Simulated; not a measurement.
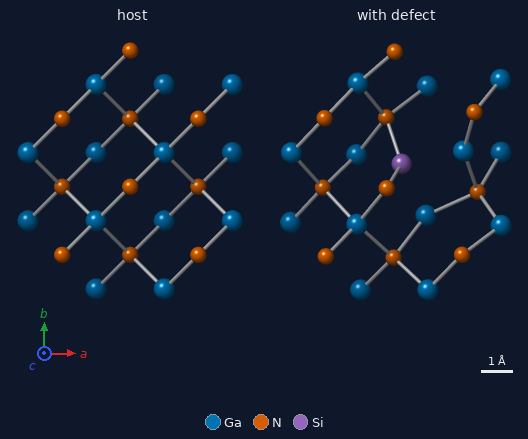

Left: perfect GaN. Right: the same region with one point defect, after relaxing the atoms in a supercell of 64 sites. A ball-and-stick model of the atoms within 4.6 Å of one point, in a slice 4.2 Å thick across the line of sight, seen along the c axis.

Theory: DFT, PBEsol, PAW, plane waves. Settings: plane-wave cutoff 420 eV; k-point mesh 1 × 1 × 1; mesh shifted by (0.25, 0.25, 0.25); no spin polarisation. Fermi-Dirac smearing of 0.01 eV. The axes drawn are those of the host's conventional cell.

**Which defect is it?**

An extra silicon atom is put between the host's atoms (an interstitial).

The charge state of the cell is 0.

**How does the lattice respond?**

The Si atom starts with 4 Ga at 1.95 Å, 6 N at 2.25 Å around its place and ends with 2 N at 1.80 to 1.81 Å, 1 Ga at 2.13 Å. Of the host's atoms, a gallium atom moves furthest from its site, by 1.17 Å. The Si atom itself moves 1.10 Å from where it was put.

The PBEsol relaxation behind this (65 atoms in its input) took 4.1 min on 7 threads of Arm Neoverse V2. Command: `dft run in.yaml --threads 7 --pin off --max-ram 13300MiB --runs-dir r --events-out ev --progress --plain`. The machine was shared, and the program was a development build.
